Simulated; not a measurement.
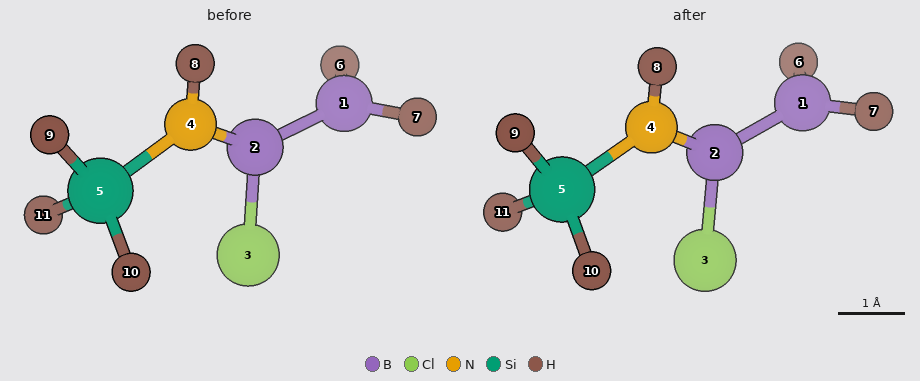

The structure of B$_{2}$SiNH$_{6}$Cl before (left) and after (right) a relaxation, at one scale.

The picture is a ball-and-stick view, seen at a tilt.

The start comes from PBE-D4/def2-SVP.

Theory: RKS PBE0-D4/def2-TZVP.

The input:
```yaml
crystal:
  periodic: [false, false, false]
  atoms:
    - {symbol: B, position_ang: [0.516607, 0.645167, 2.335061]}
    - {symbol: B, position_ang: [0.313749, 0.104201, 0.765357]}
    - {symbol: Cl, position_ang: [1.758451, -0.973557, 0.506180]}
    - {symbol: N, position_ang: [-0.590263, 0.256464, -0.299280]}
    - {symbol: Si, position_ang: [-0.466533, -0.500048, -1.912053]}
    - {symbol: H, position_ang: [1.197415, 1.625549, 2.584264]}
    - {symbol: H, position_ang: [0.122945, -0.002965, 3.289694]}
    - {symbol: H, position_ang: [-1.399641, 0.864447, -0.140465]}
    - {symbol: H, position_ang: [-1.641544, 0.028935, -2.685825]}
    - {symbol: H, position_ang: [-0.554742, -1.995713, -1.823839]}
    - {symbol: H, position_ang: [0.808956, -0.109378, -2.598493]}
basis:
  gaussian: {orbitals: def2-TZVP}
hamiltonian: {xc: pbe0, dispersion: d4}
relax: {f_tol: 0.005, max_steps: 150}
```

Command:
```bash
dft run in.yaml --threads 4 --pin off --events-out ev --progress --plain --max-ram 10444MiB
```

> Summarise the run.

H7 moves most after the best rigid fit: 0.12 Å. By element the largest moves are H 0.12 Å, Cl 0.10 Å, B 0.09 Å, N 0.07 Å, Si 0.03 Å. Some distances before and after: Cl3–Si5 3.320 → 3.281 Å, N4–Si5 1.786 → 1.754 Å, B2–Cl3 1.821 → 1.798 Å, B1–H6 1.219 → 1.198 Å. Bond angles that change, for instance: B1–B2–Cl3 103.2° → 109.3°, B1–B2–N4 138.9° → 133.4°. Over 8 accepted moves (9 points after the start) the energy falls by 0.053 eV. Largest force component: 0.53 eV/Å at the start, 0.0016 eV/Å at the end. The line search rejected the trial step at point 3 of the run, counted from 0. Cost: 65 s on 4 threads of Arm Neoverse N1, with other jobs on the host.
